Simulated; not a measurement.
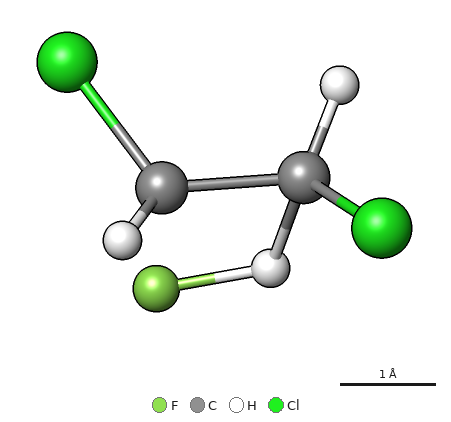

This is the input geometry for a constrained relaxation of C$_{2}$H$_{3}$Cl$_{2}$F. Style: ball-and-stick. Shown from a free direction.

The reaction that was planned forms F1–H8 and breaks F1–C2, C5–H8 (atoms numbered from 1 in input order).

The calculation used RKS PBE0-D4/def2-SVP.

Input file:
```yaml
crystal:
  periodic: [false, false, false]
  atoms:
    - {symbol: F, position_ang: [-1.362500, -0.793800, -0.405000]}
    - {symbol: C, position_ang: [0.190000, -0.625300, -0.192400]}
    - {symbol: H, position_ang: [0.580500, -0.760000, -1.200500]}
    - {symbol: Cl, position_ang: [0.691900, -1.877700, 0.878500]}
    - {symbol: C, position_ang: [0.022300, 0.777500, 0.314800]}
    - {symbol: Cl, position_ang: [0.815900, 1.976000, -0.731300]}
    - {symbol: H, position_ang: [0.325300, 0.941100, 1.341200]}
    - {symbol: H, position_ang: [-1.263300, 0.362300, -0.005300]}
basis:
  gaussian: {orbitals: def2-SVP}
hamiltonian: {xc: pbe0, dispersion: d4}
relax: {f_tol: 0.08, max_steps: 120, escape_saddle: false, constraints: [{distance: [0, 7]}, {distance: [0, 1]}, {distance: [4, 7]}]}
```

**What does the optimiser find from here?**

The optimiser took 4 steps. The largest move after the best rigid fit is that of Cl6, 0.050 Å. By element the largest moves are Cl 0.050 Å, H 0.041 Å, C 0.038 Å, F 0.027 Å. Some distances before and after: C2–C5 1.501 → 1.477 Å, C5–Cl6 1.778 → 1.762 Å, C5–H7 1.083 → 1.095 Å, C2–Cl4 1.723 → 1.729 Å. Among the angles between lasting bonds that change: H7–C5–H8 121.5° → 118.5°, Cl6–C5–H7 109.3° → 111.7°, C2–C5–Cl6 112.4° → 114.6°. The run took about 19 core-seconds on a shared host.

The structure at the end:

```xyz
8

F    -1.3656   -0.7881   -0.4308
C     0.1832   -0.6135   -0.1976
H     0.5925   -0.7701   -1.2021
Cl    0.6557   -1.8636    0.8995
C     0.0582    0.7706    0.3040
Cl    0.7714    1.9968   -0.7415
H     0.3370    0.9208    1.3523
H    -1.2323    0.3471    0.0162
```

The end point in the same view:

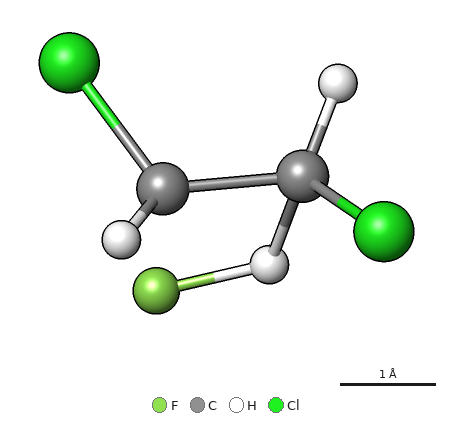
